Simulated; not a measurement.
```
atom    x (Å)    y (Å)    z (Å)
  Ge   0.3956   0.0620  -0.1716
   F  -0.7743   0.6892   2.4864
   O   1.4642  -0.0388  -1.5814
   H   2.1571  -0.7015  -1.4888
   H  -0.7295   0.9918  -0.6171
   H   0.0268  -1.3150   0.3786
   O   1.3582   0.8147   1.1650
   H   1.7769   1.6430   0.9042
   H   0.1251   0.8548   2.2417
```

Method: RKS PBE0-D4/def2-SVP.

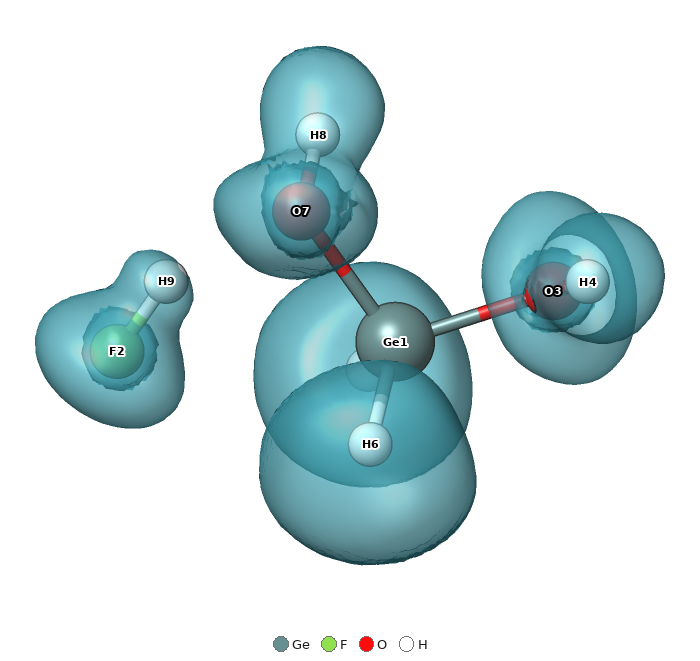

GeH$_{4}$O$_{2}$···HF. Isosurface of the ELF at 0.75 (cyan), seen across its widest extent. Only the valence region is drawn (cores and ρ < 0.01 e/Å³ removed).

### Describe the localisation domains.

The surface consists of two regions around hydrogen nuclei, one joined region spread over several atoms (F, H), in which their bonds and any lone pairs are merged and two joined regions spread over several atoms (H, O), in which their bonds and any lone pairs are merged.

Values along some short contacts:
O7···H9 (1.64 Å): the ELF dips to about 0.20 between them; a closed-shell contact with the geometry of a hydrogen bond. Ge–O (1.77 Å): the ELF peaks at about 0.85 in the valence shell of O, 0.6 Å from its nucleus, and is about 0.35 at the midpoint.

Timing: the PBE0-D4/def2-SVP relaxation behind this (9 atoms in its input) took 38 s on 2 threads of Arm Neoverse V1, with a peak memory of 0.22 GiB. Launch command: `dft run input.yaml --threads 2 --pin off --max-ram 3072MiB --backend cpu --events-out ev --progress --plain --runs-dir out`. The host was shared, so the time is rough. The program was a development build.
